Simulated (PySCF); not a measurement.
## Electronic structure of C5H11AlO in real space

```yaml
atoms:
  - { symbol: C, position_ang: [0.0525, 3.2388, 1.1010] }
  - { symbol: C, position_ang: [0.3529, 2.2212, 0.5168] }
  - { symbol: Al, position_ang: [0.9330, 0.6491, -0.5211] }
  - { symbol: C, position_ang: [2.2849, -0.6285, 0.2354] }
  - { symbol: O, position_ang: [-0.7143, -0.3634, -0.3544] }
  - { symbol: C, position_ang: [-1.2022, -1.2448, -1.3367] }
  - { symbol: C, position_ang: [-1.4127, -0.4205, 0.8663] }
  - { symbol: H, position_ang: [-0.2152, 4.1243, 1.6115] }
  - { symbol: H, position_ang: [0.8498, 0.7678, -2.0803] }
  - { symbol: H, position_ang: [2.4705, -1.5099, -0.3923] }
  - { symbol: H, position_ang: [3.2619, -0.1491, 0.3570] }
  - { symbol: H, position_ang: [2.0282, -1.0188, 1.2295] }
  - { symbol: H, position_ang: [-2.2357, -0.9986, -1.5983] }
  - { symbol: H, position_ang: [-1.1506, -2.2824, -0.9934] }
  - { symbol: H, position_ang: [-0.5625, -1.1147, -2.2082] }
  - { symbol: H, position_ang: [-1.3518, -1.4203, 1.3058] }
  - { symbol: H, position_ang: [-0.9350, 0.3038, 1.5256] }
  - { symbol: H, position_ang: [-2.4626, -0.1475, 0.7243] }
```

Geometry: GFN2-xTB.

All numbers below come from PBE0/pcSseg-1, SCF density, gas phase, non-relativistic in PySCF 2.14.0.

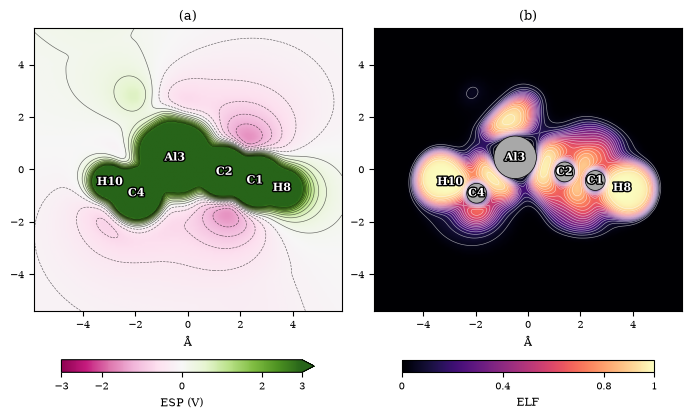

Figure 1. (a) molecular electrostatic potential; (b) electron localisation function on the plane of atoms Al3, C4 and H10. Grey discs cover the atomic cores in the ELF map.

**What do the fields say about this system?**

The section cuts through C, Al and H sites.
C–C (1.21 Å): the ELF peaks at about 0.85 between the atoms (a short, multiple covalent bond).
C–Al (1.97 Å): the ELF peaks at about 1 between the atoms; a polar covalent bond.
C–H (1.06 Å): the ELF climbs to about 1 towards the hydrogen, as it does in any bond to H: an ordinary covalent bond to hydrogen.
In this plane, outside the dense part of the molecule, the potential is most negative (−1.5 V) near C2.

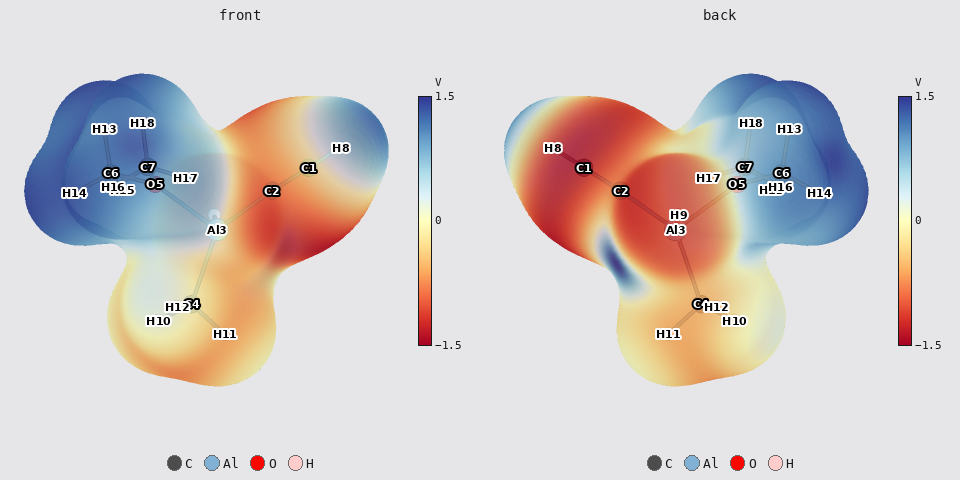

Figure 2. The electrostatic potential painted on the density surface at 0.002 e/bohr³, seen from the front and from behind; the colour scale runs from red (negative) to blue (positive).

**Where is the surface potential most negative and most positive?**

The most negative region (about −1.4 V) lies over C1 and C2, the most positive (about +1.4 V) over the Al, C and H atoms.

**How polar is the molecule by this calculation?**

Its dipole moment is 4.95 D.

Cost: the PBE0/pcSseg-1 NMR shielding run behind this (18 atoms in its input) took 62 s of wall time on one thread of Arm Neoverse N1, with a peak memory of 0.82 GiB. The host was shared with other jobs.
